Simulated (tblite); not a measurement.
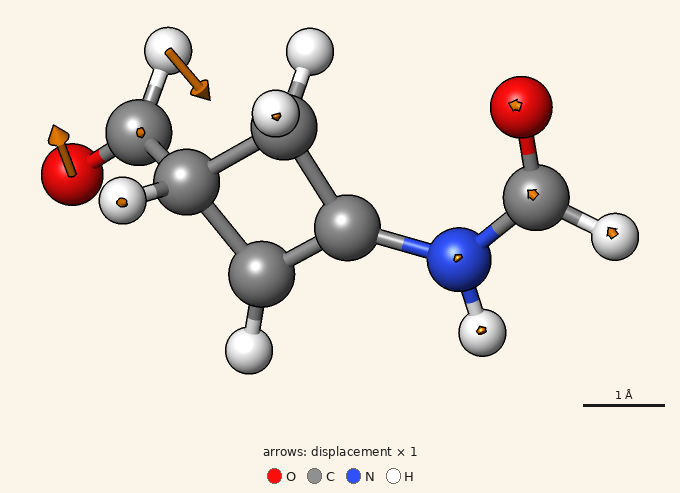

This is a relaxation of C$_{6}$H$_{7}$NO$_{2}$. The starting structure is drawn; orange arrows show the displacements, at their true length. The two geometries are superimposed by the best rigid fit.

A ball-and-stick model, seen at a tilt.

Method: GFN2-xTB geometry optimisation, gas phase (tblite). 

Q: What did the optimiser do to the structure, and how much energy did it gain?

A: The largest move after the best rigid fit is that of an H atom, 0.90 Å. Largest moves by element: H 0.90 Å, O 0.84 Å, C 0.15 Å, N 0.09 Å. Among the contacts that change: C–N 1.455 → 1.380 Å, C–C 1.550 → 1.495 Å, C–O 1.236 → 1.201 Å, C–C 1.534 → 1.500 Å. Among the angles between lasting bonds that change: C–C–C 118.7° → 114.8°, C–C–H 112.2° → 115.7°, O–C–H 118.8° → 121.4°. Among other motions, torsion angles change about C–C by about 50°. After 80 geometry steps the energy has fallen by 37.3 kJ/mol. Cost: 0.36 s on 1 thread of Intel(R) Xeon(R) 6975P-C (shared host).
